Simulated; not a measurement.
CH₆AlB

```
atom    x (Å)    y (Å)    z (Å)
   B  -1.0439   0.9646  -1.4799
  Al   0.3943   0.5678   0.0296
   C   0.5187  -1.1252   1.0778
   H  -0.8606   0.6953  -2.6469
   H  -2.1119   1.4889  -1.2509
   H   1.5024   1.7202   0.3734
   H  -0.2849  -1.8400   0.8388
   H   1.4914  -1.6145   0.8806
   H   0.4831  -0.9031   2.1606
```

Computed with UKS PBE-D4/6-31G.

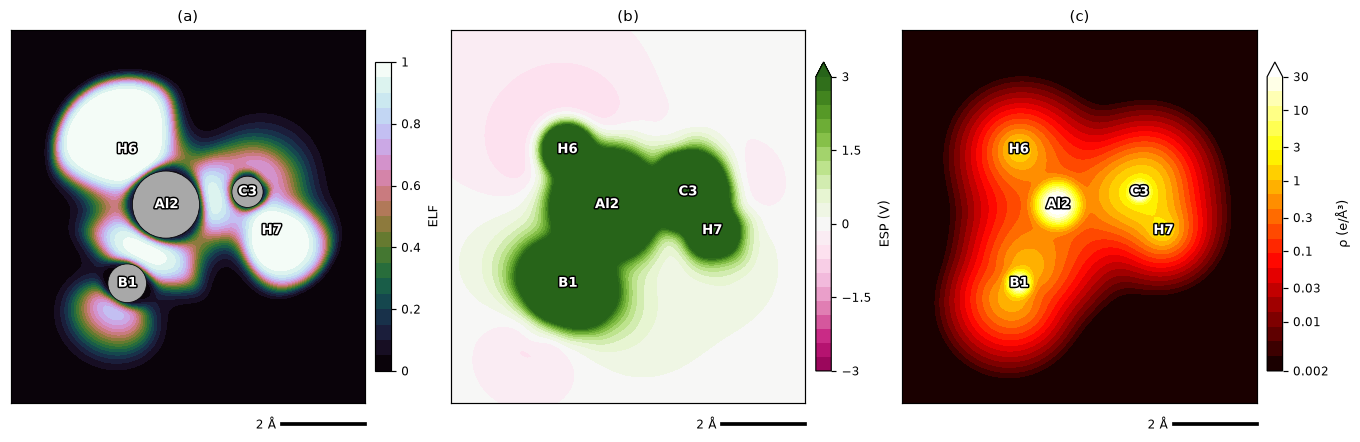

Figure 1. (a) ELF; (b) electrostatic potential; (c) total electron density on the plane of atoms Al2, C3 and H7. Grey discs cover the atomic cores in the ELF map.

Describe what can be read from this map.

- The section cuts through B, Al, C and H sites.
- C–Al (2.00 Å): the density is about 0.61 e/Å³ at the midpoint; the ELF peaks at about 0.95 between the atoms, as expected for a shared but strongly polarised pair.
- Al–B (2.12 Å): ρ at the midpoint is about 0.54 e/Å³; the ELF peaks at about 1 between the atoms; localised, covalent bonding.
- C–H (1.10 Å): the density is about 1.8 e/Å³ at the midpoint; the ELF climbs to about 1 towards the hydrogen, as it does in any bond to H; a covalent bond by its length.
- Al–H (1.64 Å): ρ is about 0.43 e/Å³ halfway; the ELF climbs to about 1 towards the hydrogen.
- In this plane, outside the dense part of the molecule, the potential is most negative (−0.7 V) near H6.

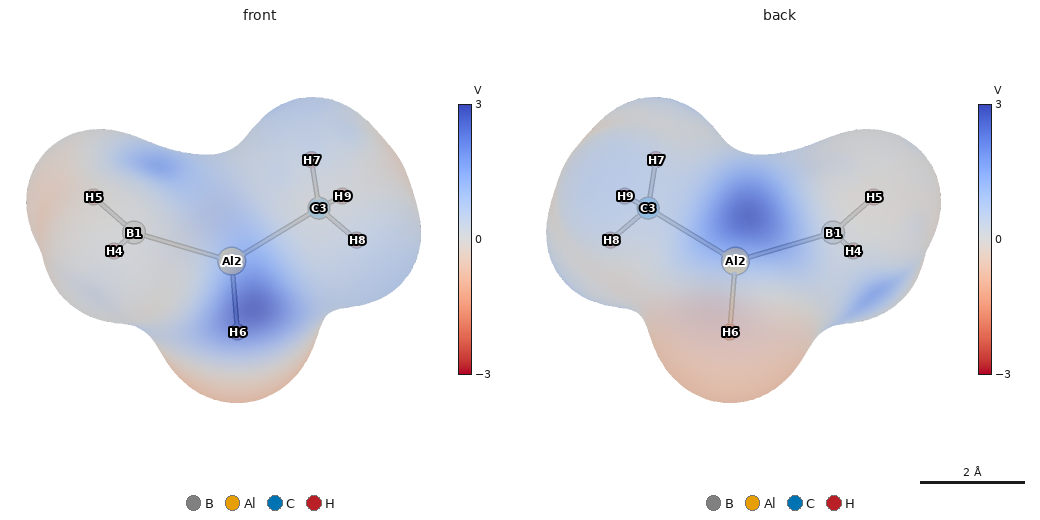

Figure 2. The electrostatic potential painted on the density surface at 0.002 e/bohr³, seen from the front and from behind; the colour scale runs from red (negative) to blue (positive).

Which sites attract a positive test charge, and which a negative one?

A positive charge is drawn to the negative regions and a negative charge to the positive ones. The most negative region (about −0.7 V) lies over H6, the most positive (about +2.6 V) over Al2.

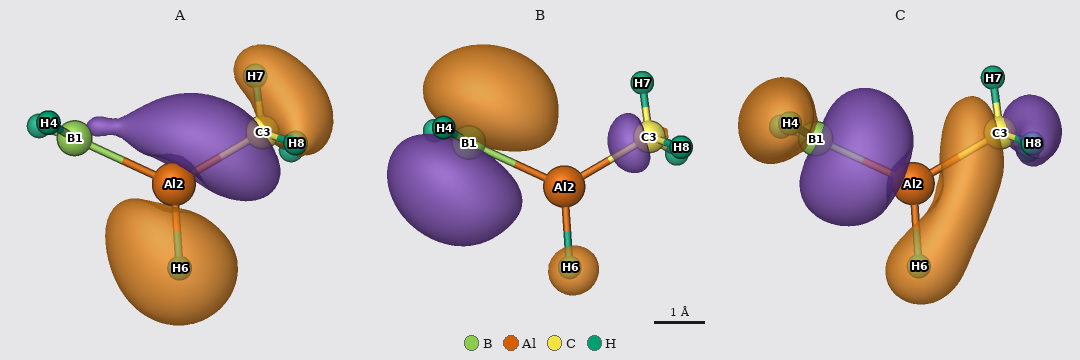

Figure 3. Three frontier orbitals at ±0.1 Å⁻³ᐟ² (orange and purple are the two phases), in no order.

Which picture is the HOMO−1, the HOMO and the LUMO?

A is the HOMO−1 (−6.66 eV). It lies mainly on C3 (about 30 %), Al2 (about 30 %) and H6 (about 25 %). C is the HOMO (−5.98 eV). It lies mainly on B1 (about 40 %), Al2 (about 30 %), C3 (about 10 %) and H6 (about 5 %). B is the LUMO (−2.96 eV). Its weight (Hirshfeld) is mainly on B1 (about 70 %), H4 (about 5 %) and H5 (about 5 %).

What is the HOMO–LUMO gap?

3.02 eV between the orbital energies.

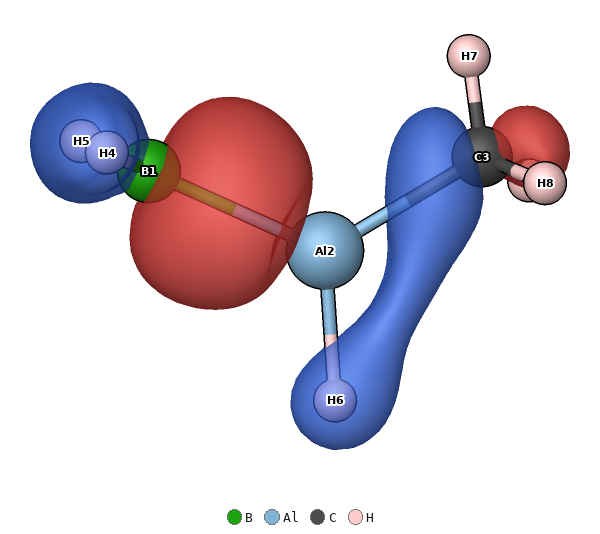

Figure 4. The HOMO at ±0.15 Å⁻³ᐟ² (blue and red are the two phases), seen across its widest extent.

What is the character of this orbital?

By Hirshfeld shares it lies mainly on B1 (about 40 %), Al2 (about 30 %), C3 (about 10 %) and H6 (about 5 %). Its energy is −5.98 eV.

Cost: the PBE-D4/6-31G relaxation behind this (9 atoms in its input) needed 20 s (wall time) on one thread of Intel Xeon 6975P-C (Granite Rapids), with a peak memory of 0.16 GiB. Launch command: `dft run input.yaml --threads 1 --pin off --max-ram 2048MiB --backend cpu --events-out ev --progress --plain --runs-dir out`. The host was shared with other jobs. The program was a development build.
